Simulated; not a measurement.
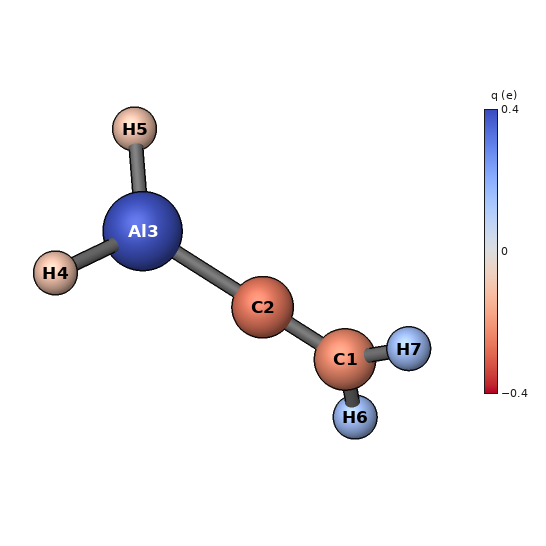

Atoms are coloured by their Mulliken charges. The species is neutral and a spin doublet. The computed structure is the end point of a PBE0-D4/def2-TZVP optimisation. No frequency run is at hand to confirm it as a minimum. Properties computed with UKS PBE0-D4/def2-TZVP.

Q: Which atom carries the highest charge (most positive or least negative)?

A: Al3 (0.38 e).

Q: And the lowest?

A: C2 (−0.26 e).

List the Mulliken charges.

| atom | value (e) |
| --- | --- |
| C1 | −0.23 |
| C2 | −0.26 |
| Al3 | 0.38 |
| H4 | −0.10 |
| H5 | −0.10 |
| H6 | 0.15 |
| H7 | 0.15 |

Mulliken values depend strongly on the basis set and can even reverse the polarity of a bond.

The PBE0-D4/def2-TZVP run behind this (7 atoms in its input) took 18 s (wall time) on 2 threads of Arm Neoverse V1. The host was shared, so the time is rough. The program was a development build.
